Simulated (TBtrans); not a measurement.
# Eigenchannels: Sn chain with one H atom in line

The transmission of a Sn chain with one H atom in line is taken apart here into eigenchannels, independent ways through the junction (PBE in SIESTA and TBtrans, SZP basis). They are numbered by size at each energy, so that one number can stand for different waves at different energies. The atoms stand where they were built, without relaxation. Spin–orbit coupling is left out. Both spins are treated alike.

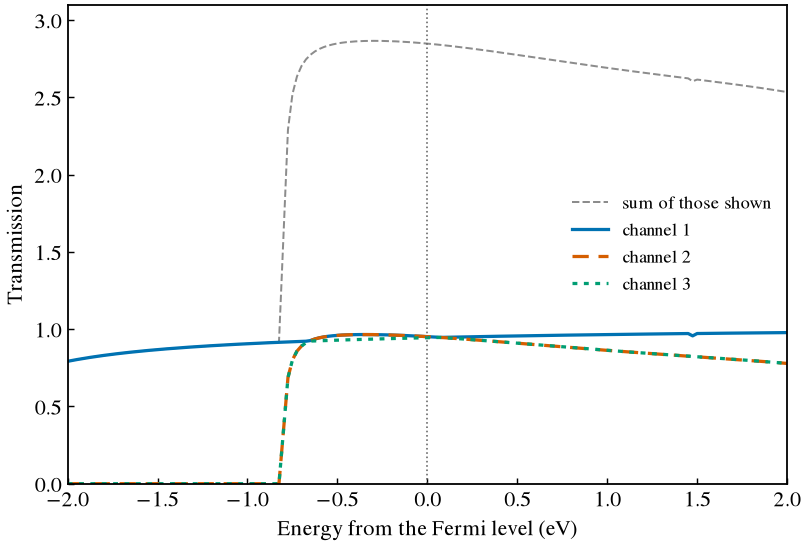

At the Fermi level channel 1, channel 2 and channel 3 pass 0.95, 0.95 and 0.94 of an electron wave for each spin. In this window channel 2 passes more than a tenth only from −0.80 eV on. The leads are straight, evenly spaced chains, which a free chain of such atoms needn't be.

Unless a measurement is named, the values are calculated.

Measured cost: 1.5 s on 2 MPI ranks of Arm Neoverse V2, shared host (TBtrans, transmission, PBE, Sn10H, 11 atoms, k-mesh 1×1×2, basis SZP, transverse mesh 1×1). The earlier runs whose files it reads are not counted.
